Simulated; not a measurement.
## Molecular dynamics, with input and output: Si₅H₁₄ (part 1 of 5)

The run: molecular dynamics of Si₅H₁₄. Method and program: RHF/def2-SVP.

It belongs to a series of runs on one base structure; here: dynamics from the highest image of the converged band. Figures and captions count atoms from 1; the log counts them from 0 in places.

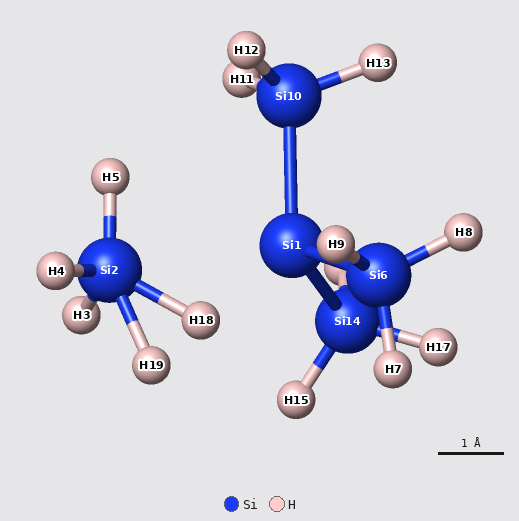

*The structure as given in the input (ball-and-stick view, seen at a tilt; atoms are numbered from 1 in the order of the input).*

**Input file**
```yaml
crystal:
  periodic: [false, false, false]
  atoms:
    - { symbol: Si, position_ang: [0.1507, -0.140941, -0.135568] }
    - { symbol: Si, position_ang: [-0.229874, -0.19829, 2.715813] }
    - { symbol: H, position_ang: [-1.303272, -1.163841, 3.021334] }
    - { symbol: H, position_ang: [0.743095, 0.205688, 3.759185] }
    - { symbol: H, position_ang: [-0.936715, 1.087139, 2.419402] }
    - { symbol: Si, position_ang: [2.351974, -0.191907, -1.028573] }
    - { symbol: H, position_ang: [2.883012, -1.577597, -1.000434] }
    - { symbol: H, position_ang: [2.364813, 0.292137, -2.431709] }
    - { symbol: H, position_ang: [3.253019, 0.672085, -0.224178] }
    - { symbol: Si, position_ang: [-0.849354, 1.974952, -0.516223] }
    - { symbol: H, position_ang: [-2.262969, 1.959191, -0.069722] }
    - { symbol: H, position_ang: [-0.118253, 3.029426, 0.228154] }
    - { symbol: H, position_ang: [-0.809907, 2.301535, -1.963574] }
    - { symbol: Si, position_ang: [-1.139545, -1.868088, -1.148] }
    - { symbol: H, position_ang: [-1.228433, -3.03031, -0.227279] }
    - { symbol: H, position_ang: [-2.516265, -1.389769, -1.429751] }
    - { symbol: H, position_ang: [-0.530484, -2.332587, -2.419362] }
    - { symbol: H, position_ang: [0.609104, -0.985048, 1.514197] }
    - { symbol: H, position_ang: [0.807754, -1.526973, 2.405789] }
basis:
  gaussian: { orbitals: def2-SVP }
hamiltonian:
  xc: hf
md:
  timestep: 0.5
  n_steps: 200
  ensemble: nve
  temperature: 100.0
  initial_velocities: maxwell_boltzmann
  seed: 10452
```

Launched with:
```bash
dft run input.yaml --threads 4 --pin off --max-ram 5120MiB --backend cpu --events-out ev --progress --plain --runs-dir out
```

**The program's output**
```
Engine: dft, aarch64-unknown-linux-gnu
Functional definition: HF
  exchange = exact_x
  correlation = 0
1650 factors; integrals over basis functions are off by at most 3.4e-4 eV
mean field evaluation 1: about -39513.0170 eV, gradient 2.1e1 eV
mean field evaluation 2: about -39513.0182 eV, gradient 2.1e1 eV
mean field evaluation 4: about -39515.6147 eV, gradient 1.7e0 eV
mean field evaluation 8: about -39515.6316 eV, gradient 3.1e-2 eV
mean field -39515.63165317 eV, -1452.1726785970 hartree, gradient 1.8e-5 eV, S^2 0.000000; 0 other end points of the search recorded, 0 dependent functions left out
the calculation of the forces begins
reference -39515.63165317 eV, -1452.1726785970 hartree; 42, 42 occupied and 118, 118 virtual orbitals, 1650 factors
md step     0: t =     0.00 fs  T =   100.0 K  F+E_penalty+E_count = -39515.63165317 eV  E_kin = 0.219742 eV  conserved = -39515.41191118 eV  (26 SCF iters)
these checks for a lower state are left out or cut short: starts, cluster_reference, orbital_swaps, neighbouring_geometries, increment
1650 factors; integrals over basis functions are off by at most 3.4e-4 eV
mean field -39515.62806708 eV, -1452.1725468106 hartree, gradient 1.5e-5 eV, S^2 0.000000; 0 other end points of the search recorded, 0 dependent functions left out
the calculation of the forces begins
reference -39515.62806708 eV, -1452.1725468106 hartree; 42, 42 occupied and 118, 118 virtual orbitals, 1650 factors
md step     1: t =     0.50 fs  T =    98.4 K  F+E_penalty+E_count = -39515.62806708 eV  E_kin = 0.216194 eV  conserved = -39515.41187340 eV  (23 SCF iters)
[... from here on the SCF iterations and repeated set-up lines of each step are left out, up to the last step ...]
md step     2: t =     1.00 fs  T =    93.8 K  F+E_penalty+E_count = -39515.61793084 eV  E_kin = 0.206155 eV  conserved = -39515.41177618 eV  (23 SCF iters)
md step     3: t =     1.50 fs  T =    87.0 K  F+E_penalty+E_count = -39515.60276413 eV  E_kin = 0.191126 eV  conserved = -39515.41163770 eV  (24 SCF iters)
md step     4: t =     2.00 fs  T =    78.9 K  F+E_penalty+E_count = -39515.58475104 eV  E_kin = 0.173269 eV  conserved = -39515.41148156 eV  (24 SCF iters)
md step     5: t =     2.50 fs  T =    70.6 K  F+E_penalty+E_count = -39515.56636262 eV  E_kin = 0.155030 eV  conserved = -39515.41133309 eV  (24 SCF iters)
md step     6: t =     3.00 fs  T =    63.1 K  F+E_penalty+E_count = -39515.54994697 eV  E_kin = 0.138731 eV  conserved = -39515.41121635 eV  (24 SCF iters)
md step     7: t =     3.50 fs  T =    57.4 K  F+E_penalty+E_count = -39515.53735262 eV  E_kin = 0.126204 eV  conserved = -39515.41114879 eV  (23 SCF iters)
md step     8: t =     4.00 fs  T =    53.9 K  F+E_penalty+E_count = -39515.52965256 eV  E_kin = 0.118514 eV  conserved = -39515.41113863 eV  (24 SCF iters)
md step     9: t =     4.50 fs  T =    52.7 K  F+E_penalty+E_count = -39515.52701242 eV  E_kin = 0.115828 eV  conserved = -39515.41118395 eV  (24 SCF iters)
md step    10: t =     5.00 fs  T =    53.4 K  F+E_penalty+E_count = -39515.52872048 eV  E_kin = 0.117447 eV  conserved = -39515.41127304 eV  (24 SCF iters)
md step    11: t =     5.50 fs  T =    55.5 K  F+E_penalty+E_count = -39515.53336882 eV  E_kin = 0.121982 eV  conserved = -39515.41138701 eV  (24 SCF iters)
md step    12: t =     6.00 fs  T =    58.1 K  F+E_penalty+E_count = -39515.53914894 eV  E_kin = 0.127644 eV  conserved = -39515.41150461 eV  (24 SCF iters)
md step    13: t =     6.50 fs  T =    60.3 K  F+E_penalty+E_count = -39515.54420341 eV  E_kin = 0.132601 eV  conserved = -39515.41160234 eV  (23 SCF iters)
md step    14: t =     7.00 fs  T =    61.6 K  F+E_penalty+E_count = -39515.54698945 eV  E_kin = 0.135328 eV  conserved = -39515.41166144 eV  (23 SCF iters)
md step    15: t =     7.50 fs  T =    61.4 K  F+E_penalty+E_count = -39515.54658913 eV  E_kin = 0.134922 eV  conserved = -39515.41166734 eV  (23 SCF iters)
md step    16: t =     8.00 fs  T =    59.8 K  F+E_penalty+E_count = -39515.54293607 eV  E_kin = 0.131322 eV  conserved = -39515.41161409 eV  (23 SCF iters)
md step    17: t =     8.50 fs  T =    57.1 K  F+E_penalty+E_count = -39515.53691621 eV  E_kin = 0.125414 eV  conserved = -39515.41150259 eV  (23 SCF iters)
md step    18: t =     9.00 fs  T =    54.2 K  F+E_penalty+E_count = -39515.53033532 eV  E_kin = 0.118991 eV  conserved = -39515.41134445 eV  (23 SCF iters)
md step    19: t =     9.50 fs  T =    52.1 K  F+E_penalty+E_count = -39515.52574090 eV  E_kin = 0.114582 eV  conserved = -39515.41115874 eV  (23 SCF iters)
md step    20: t =    10.00 fs  T =    52.4 K  F+E_penalty+E_count = -39515.52612879 eV  E_kin = 0.115162 eV  conserved = -39515.41096688 eV  (22 SCF iters)
md step    21: t =    10.50 fs  T =    56.3 K  F+E_penalty+E_count = -39515.53459262 eV  E_kin = 0.123800 eV  conserved = -39515.41079215 eV  (22 SCF iters)
md step    22: t =    11.00 fs  T =    65.2 K  F+E_penalty+E_count = -39515.55397506 eV  E_kin = 0.143322 eV  conserved = -39515.41065343 eV  (27 SCF iters)
md step    23: t =    11.50 fs  T =    80.1 K  F+E_penalty+E_count = -39515.58659122 eV  E_kin = 0.176027 eV  conserved = -39515.41056416 eV  (23 SCF iters)
md step    24: t =    12.00 fs  T =   101.7 K  F+E_penalty+E_count = -39515.63403598 eV  E_kin = 0.223497 eV  conserved = -39515.41053914 eV  (23 SCF iters)
md step    25: t =    12.50 fs  T =   130.3 K  F+E_penalty+E_count = -39515.69699598 eV  E_kin = 0.286389 eV  conserved = -39515.41060731 eV  (23 SCF iters)
md step    26: t =    13.00 fs  T =   165.7 K  F+E_penalty+E_count = -39515.77489522 eV  E_kin = 0.364073 eV  conserved = -39515.41082213 eV  (23 SCF iters)
md step    27: t =    13.50 fs  T =   206.6 K  F+E_penalty+E_count = -39515.86522392 eV  E_kin = 0.453968 eV  conserved = -39515.41125595 eV  (23 SCF iters)
md step    28: t =    14.00 fs  T =   250.7 K  F+E_penalty+E_count = -39515.96271488 eV  E_kin = 0.550785 eV  conserved = -39515.41192943 eV  (23 SCF iters)
md step    29: t =    14.50 fs  T =   294.3 K  F+E_penalty+E_count = -39516.05944918 eV  E_kin = 0.646801 eV  conserved = -39515.41264863 eV  (23 SCF iters)
md step    30: t =    15.00 fs  T =   334.6 K  F+E_penalty+E_count = -39516.14816885 eV  E_kin = 0.735310 eV  conserved = -39515.41285916 eV  (23 SCF iters)
md step    31: t =    15.50 fs  T =   372.4 K  F+E_penalty+E_count = -39516.23030823 eV  E_kin = 0.818365 eV  conserved = -39515.41194371 eV  (23 SCF iters)
md step    32: t =    16.00 fs  T =   415.6 K  F+E_penalty+E_count = -39516.32342758 eV  E_kin = 0.913148 eV  conserved = -39515.41027970 eV  (23 SCF iters)
md step    33: t =    16.50 fs  T =   475.1 K  F+E_penalty+E_count = -39516.45360544 eV  E_kin = 1.043947 eV  conserved = -39515.40965861 eV  (22 SCF iters)
md step    34: t =    17.00 fs  T =   554.6 K  F+E_penalty+E_count = -39516.62980973 eV  E_kin = 1.218676 eV  conserved = -39515.41113324 eV  (23 SCF iters)
md step    35: t =    17.50 fs  T =   644.7 K  F+E_penalty+E_count = -39516.83006251 eV  E_kin = 1.416781 eV  conserved = -39515.41328135 eV  (22 SCF iters)
md step    36: t =    18.00 fs  T =   731.3 K  F+E_penalty+E_count = -39517.02133793 eV  E_kin = 1.607074 eV  conserved = -39515.41426407 eV  (22 SCF iters)
md step    37: t =    18.50 fs  T =   806.7 K  F+E_penalty+E_count = -39517.18652140 eV  E_kin = 1.772680 eV  conserved = -39515.41384113 eV  (21 SCF iters)
md step    38: t =    19.00 fs  T =   872.4 K  F+E_penalty+E_count = -39517.32986698 eV  E_kin = 1.917073 eV  conserved = -39515.41279430 eV  (21 SCF iters)
md step    39: t =    19.50 fs  T =   934.9 K  F+E_penalty+E_count = -39517.46632539 eV  E_kin = 2.054452 eV  conserved = -39515.41187360 eV  (21 SCF iters)
md step    40: t =    20.00 fs  T =  1000.4 K  F+E_penalty+E_count = -39517.60984076 eV  E_kin = 2.198352 eV  conserved = -39515.41148842 eV  (21 SCF iters)
md step    41: t =    20.50 fs  T =  1071.5 K  F+E_penalty+E_count = -39517.76636304 eV  E_kin = 2.354556 eV  conserved = -39515.41180712 eV  (21 SCF iters)
md step    42: t =    21.00 fs  T =  1145.9 K  F+E_penalty+E_count = -39517.93082836 eV  E_kin = 2.517982 eV  conserved = -39515.41284600 eV  (21 SCF iters)
md step    43: t =    21.50 fs  T =  1216.3 K  F+E_penalty+E_count = -39518.08708836 eV  E_kin = 2.672712 eV  conserved = -39515.41437658 eV  (21 SCF iters)
md step    44: t =    22.00 fs  T =  1272.6 K  F+E_penalty+E_count = -39518.21219125 eV  E_kin = 2.796506 eV  conserved = -39515.41568506 eV  (21 SCF iters)
md step    45: t =    22.50 fs  T =  1307.2 K  F+E_penalty+E_count = -39518.28813321 eV  E_kin = 2.872575 eV  conserved = -39515.41555842 eV  (21 SCF iters)
md step    46: t =    23.00 fs  T =  1322.6 K  F+E_penalty+E_count = -39518.31971455 eV  E_kin = 2.906381 eV  conserved = -39515.41333395 eV  (21 SCF iters)
md step    47: t =    23.50 fs  T =  1333.8 K  F+E_penalty+E_count = -39518.34167211 eV  E_kin = 2.930939 eV  conserved = -39515.41073351 eV  (24 SCF iters)
md step    48: t =    24.00 fs  T =  1356.7 K  F+E_penalty+E_count = -39518.39191351 eV  E_kin = 2.981204 eV  conserved = -39515.41070926 eV  (21 SCF iters)
md step    49: t =    24.50 fs  T =  1391.6 K  F+E_penalty+E_count = -39518.47092799 eV  E_kin = 3.057929 eV  conserved = -39515.41299877 eV  (21 SCF iters)
md step    50: t =    25.00 fs  T =  1424.6 K  F+E_penalty+E_count = -39518.54508765 eV  E_kin = 3.130428 eV  conserved = -39515.41466001 eV  (21 SCF iters)
md step    51: t =    25.50 fs  T =  1444.0 K  F+E_penalty+E_count = -39518.58752491 eV  E_kin = 3.173131 eV  conserved = -39515.41439400 eV  (21 SCF iters)
md step    52: t =    26.00 fs  T =  1450.0 K  F+E_penalty+E_count = -39518.59928483 eV  E_kin = 3.186257 eV  conserved = -39515.41302735 eV  (21 SCF iters)
md step    53: t =    26.50 fs  T =  1450.7 K  F+E_penalty+E_count = -39518.59946354 eV  E_kin = 3.187791 eV  conserved = -39515.41167238 eV  (21 SCF iters)
md step    54: t =    27.00 fs  T =  1455.1 K  F+E_penalty+E_count = -39518.60847401 eV  E_kin = 3.197565 eV  conserved = -39515.41090940 eV  (21 SCF iters)
md step    55: t =    27.50 fs  T =  1468.7 K  F+E_penalty+E_count = -39518.63814701 eV  E_kin = 3.227247 eV  conserved = -39515.41089959 eV  (21 SCF iters)
md step    56: t =    28.00 fs  T =  1491.2 K  F+E_penalty+E_count = -39518.68844220 eV  E_kin = 3.276818 eV  conserved = -39515.41162456 eV  (21 SCF iters)
md step    57: t =    28.50 fs  T =  1517.5 K  F+E_penalty+E_count = -39518.74763062 eV  E_kin = 3.334690 eV  conserved = -39515.41294047 eV  (21 SCF iters)
md step    58: t =    29.00 fs  T =  1538.5 K  F+E_penalty+E_count = -39518.79518791 eV  E_kin = 3.380807 eV  conserved = -39515.41438104 eV  (21 SCF iters)
md step    59: t =    29.50 fs  T =  1544.9 K  F+E_penalty+E_count = -39518.80975418 eV  E_kin = 3.394744 eV  conserved = -39515.41501021 eV  (21 SCF iters)
md step    60: t =    30.00 fs  T =  1533.7 K  F+E_penalty+E_count = -39518.78393824 eV  E_kin = 3.370163 eV  conserved = -39515.41377507 eV  (21 SCF iters)
md step    61: t =    30.50 fs  T =  1514.2 K  F+E_penalty+E_count = -39518.73853098 eV  E_kin = 3.327441 eV  conserved = -39515.41108968 eV  (21 SCF iters)
md step    62: t =    31.00 fs  T =  1503.6 K  F+E_penalty+E_count = -39518.71370220 eV  E_kin = 3.304059 eV  conserved = -39515.40964340 eV  (21 SCF iters)
md step    63: t =    31.50 fs  T =  1510.5 K  F+E_penalty+E_count = -39518.73033919 eV  E_kin = 3.319219 eV  conserved = -39515.41111982 eV  (21 SCF iters)
md step    64: t =    32.00 fs  T =  1526.2 K  F+E_penalty+E_count = -39518.76727777 eV  E_kin = 3.353791 eV  conserved = -39515.41348696 eV  (21 SCF iters)
md step    65: t =    32.50 fs  T =  1535.6 K  F+E_penalty+E_count = -39518.78875329 eV  E_kin = 3.374453 eV  conserved = -39515.41430003 eV  (21 SCF iters)
md step    66: t =    33.00 fs  T =  1532.1 K  F+E_penalty+E_count = -39518.78003114 eV  E_kin = 3.366571 eV  conserved = -39515.41345974 eV  (21 SCF iters)
md step    67: t =    33.50 fs  T =  1519.7 K  F+E_penalty+E_count = -39518.75155387 eV  E_kin = 3.339467 eV  conserved = -39515.41208708 eV  (21 SCF iters)
md step    68: t =    34.00 fs  T =  1507.5 K  F+E_penalty+E_count = -39518.72356371 eV  E_kin = 3.312533 eV  conserved = -39515.41103061 eV  (21 SCF iters)
md step    69: t =    34.50 fs  T =  1502.6 K  F+E_penalty+E_count = -39518.71247604 eV  E_kin = 3.301833 eV  conserved = -39515.41064285 eV  (21 SCF iters)
md step    70: t =    35.00 fs  T =  1507.9 K  F+E_penalty+E_count = -39518.72449519 eV  E_kin = 3.313500 eV  conserved = -39515.41099564 eV  (24 SCF iters)
md step    71: t =    35.50 fs  T =  1520.9 K  F+E_penalty+E_count = -39518.75403852 eV  E_kin = 3.342012 eV  conserved = -39515.41202635 eV  (21 SCF iters)
md step    72: t =    36.00 fs  T =  1534.2 K  F+E_penalty+E_count = -39518.78487064 eV  E_kin = 3.371379 eV  conserved = -39515.41349160 eV  (21 SCF iters)
md step    73: t =    36.50 fs  T =  1538.2 K  F+E_penalty+E_count = -39518.79473295 eV  E_kin = 3.379999 eV  conserved = -39515.41473346 eV  (21 SCF iters)
md step    74: t =    37.00 fs  T =  1525.3 K  F+E_penalty+E_count = -39518.76633660 eV  E_kin = 3.351696 eV  conserved = -39515.41464041 eV  (21 SCF iters)
md step    75: t =    37.50 fs  T =  1497.8 K  F+E_penalty+E_count = -39518.70380481 eV  E_kin = 3.291239 eV  conserved = -39515.41256558 eV  (21 SCF iters)
md step    76: t =    38.00 fs  T =  1469.8 K  F+E_penalty+E_count = -39518.63973460 eV  E_kin = 3.229680 eV  conserved = -39515.41005435 eV  (21 SCF iters)
md step    77: t =    38.50 fs  T =  1456.8 K  F+E_penalty+E_count = -39518.61102550 eV  E_kin = 3.201102 eV  conserved = -39515.40992386 eV  (21 SCF iters)
md step    78: t =    39.00 fs  T =  1459.7 K  F+E_penalty+E_count = -39518.61982058 eV  E_kin = 3.207661 eV  conserved = -39515.41215918 eV  (21 SCF iters)
md step    79: t =    39.50 fs  T =  1465.2 K  F+E_penalty+E_count = -39518.63362883 eV  E_kin = 3.219651 eV  conserved = -39515.41397769 eV  (21 SCF iters)
md step    80: t =    40.00 fs  T =  1460.7 K  F+E_penalty+E_count = -39518.62379105 eV  E_kin = 3.209846 eV  conserved = -39515.41394524 eV  (21 SCF iters)
md step    81: t =    40.50 fs  T =  1445.1 K  F+E_penalty+E_count = -39518.58822842 eV  E_kin = 3.175485 eV  conserved = -39515.41274304 eV  (21 SCF iters)
md step    82: t =    41.00 fs  T =  1425.4 K  F+E_penalty+E_count = -39518.54373170 eV  E_kin = 3.132275 eV  conserved = -39515.41145677 eV  (21 SCF iters)
md step    83: t =    41.50 fs  T =  1410.3 K  F+E_penalty+E_count = -39518.50982059 eV  E_kin = 3.099127 eV  conserved = -39515.41069333 eV  (21 SCF iters)
md step    84: t =    42.00 fs  T =  1405.2 K  F+E_penalty+E_count = -39518.49855214 eV  E_kin = 3.087913 eV  conserved = -39515.41063946 eV  (21 SCF iters)
md step    85: t =    42.50 fs  T =  1410.5 K  F+E_penalty+E_count = -39518.51083507 eV  E_kin = 3.099541 eV  conserved = -39515.41129452 eV  (20 SCF iters)
md step    86: t =    43.00 fs  T =  1421.5 K  F+E_penalty+E_count = -39518.53625165 eV  E_kin = 3.123714 eV  conserved = -39515.41253747 eV  (20 SCF iters)
md step    87: t =    43.50 fs  T =  1429.6 K  F+E_penalty+E_count = -39518.55545646 eV  E_kin = 3.141482 eV  conserved = -39515.41397461 eV  (21 SCF iters)
md step    88: t =    44.00 fs  T =  1425.5 K  F+E_penalty+E_count = -39518.54719478 eV  E_kin = 3.132467 eV  conserved = -39515.41472771 eV  (22 SCF iters)
md step    89: t =    44.50 fs  T =  1405.5 K  F+E_penalty+E_count = -39518.50225252 eV  E_kin = 3.088541 eV  conserved = -39515.41371125 eV  (21 SCF iters)
md step    90: t =    45.00 fs  T =  1377.7 K  F+E_penalty+E_count = -39518.43844334 eV  E_kin = 3.027358 eV  conserved = -39515.41108540 eV  (21 SCF iters)
md step    91: t =    45.50 fs  T =  1358.9 K  F+E_penalty+E_count = -39518.39548058 eV  E_kin = 2.986126 eV  conserved = -39515.40935474 eV  (21 SCF iters)
md step    92: t =    46.00 fs  T =  1359.8 K  F+E_penalty+E_count = -39518.39850862 eV  E_kin = 2.987968 eV  conserved = -39515.41054042 eV  (21 SCF iters)
md step    93: t =    46.50 fs  T =  1373.3 K  F+E_penalty+E_count = -39518.43069774 eV  E_kin = 3.017730 eV  conserved = -39515.41296781 eV  (24 SCF iters)
md step    94: t =    47.00 fs  T =  1384.2 K  F+E_penalty+E_count = -39518.45577317 eV  E_kin = 3.041743 eV  conserved = -39515.41403035 eV  (21 SCF iters)
md step    95: t =    47.50 fs  T =  1384.4 K  F+E_penalty+E_count = -39518.45547777 eV  E_kin = 3.042099 eV  conserved = -39515.41337836 eV  (21 SCF iters)
md step    96: t =    48.00 fs  T =  1376.8 K  F+E_penalty+E_count = -39518.43740446 eV  E_kin = 3.025339 eV  conserved = -39515.41206520 eV  (21 SCF iters)
md step    97: t =    48.50 fs  T =  1369.7 K  F+E_penalty+E_count = -39518.42074858 eV  E_kin = 3.009750 eV  conserved = -39515.41099841 eV  (21 SCF iters)
md step    98: t =    49.00 fs  T =  1370.5 K  F+E_penalty+E_count = -39518.42205721 eV  E_kin = 3.011484 eV  conserved = -39515.41057272 eV  (21 SCF iters)
md step    99: t =    49.50 fs  T =  1382.2 K  F+E_penalty+E_count = -39518.44820616 eV  E_kin = 3.037332 eV  conserved = -39515.41087395 eV  (21 SCF iters)
md step   100: t =    50.00 fs  T =  1402.9 K  F+E_penalty+E_count = -39518.49451247 eV  E_kin = 3.082658 eV  conserved = -39515.41185442 eV  (21 SCF iters)
md step   101: t =    50.50 fs  T =  1425.4 K  F+E_penalty+E_count = -39518.54559779 eV  E_kin = 3.132298 eV  conserved = -39515.41330017 eV  (21 SCF iters)
md step   102: t =    51.00 fs  T =  1440.3 K  F+E_penalty+E_count = -39518.57946730 eV  E_kin = 3.164851 eV  conserved = -39515.41461602 eV  (21 SCF iters)
md step   103: t =    51.50 fs  T =  1439.3 K  F+E_penalty+E_count = -39518.57758039 eV  E_kin = 3.162850 eV  conserved = -39515.41472991 eV  (21 SCF iters)
md step   104: t =    52.00 fs  T =  1423.5 K  F+E_penalty+E_count = -39518.54098435 eV  E_kin = 3.128123 eV  conserved = -39515.41286104 eV  (21 SCF iters)
md step   105: t =    52.50 fs  T =  1405.9 K  F+E_penalty+E_count = -39518.49965682 eV  E_kin = 3.089413 eV  conserved = -39515.41024375 eV  (21 SCF iters)
md step   106: t =    53.00 fs  T =  1402.8 K  F+E_penalty+E_count = -39518.49232305 eV  E_kin = 3.082565 eV  conserved = -39515.40975812 eV  (21 SCF iters)
md step   107: t =    53.50 fs  T =  1417.3 K  F+E_penalty+E_count = -39518.52626703 eV  E_kin = 3.114398 eV  conserved = -39515.41186916 eV  (21 SCF iters)
md step   108: t =    54.00 fs  T =  1436.7 K  F+E_penalty+E_count = -39518.57101700 eV  E_kin = 3.157115 eV  conserved = -39515.41390241 eV  (21 SCF iters)
md step   109: t =    54.50 fs  T =  1447.6 K  F+E_penalty+E_count = -39518.59503607 eV  E_kin = 3.180911 eV  conserved = -39515.41412522 eV  (21 SCF iters)
```

Cost: the run behind this (19 atoms in its input) took 7.1 min (wall time) on 4 threads of Arm Neoverse V1, with a peak memory of 0.49 GiB. The host was shared with other jobs. The program was a development build.
